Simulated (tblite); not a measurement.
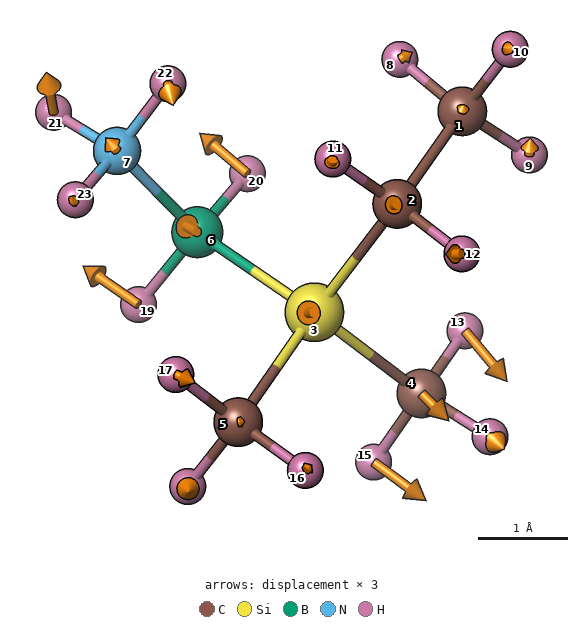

A relaxation of C₄H₁₆BNSi. The starting structure is drawn; orange arrows show the displacements, 3 times their true length. The two geometries are superimposed by the best rigid fit.

A ball-and-stick model, seen face on.

Level of theory: GFN2-xTB geometry optimisation, gas phase (tblite 0.8.0). 

Atoms of which element are displaced furthest, and by how much?

Answer. Hydrogen: up to 0.29 Å, against 0.18 Å for boron.

Describe the change and its energy.

Answer. Over 57 geometry steps the energy falls by 11.8 kcal/mol. An H atom moves most after the best rigid fit: 0.29 Å. By element the largest moves are H 0.29 Å, B 0.18 Å, Si 0.16 Å, C 0.15 Å, N 0.08 Å. Among the contacts that change: B–N 1.542 → 1.654 Å, C–Si 1.865 → 1.931 Å, C–Si 1.891 → 1.941 Å, B–Si 1.945 → 1.989 Å. Bond angles that change, for instance: C–Si–B 109.7° → 117.9°, C–Si–C 108.2° → 101.5°, Si–B–H 109.1° → 114.9°.

Cost: the GFN2-xTB geometry optimisation behind this (23 atoms in its input) took 0.8 s (wall time) on one thread of Arm Neoverse N1, with a peak memory of 0.18 GiB. The host was shared with other jobs.
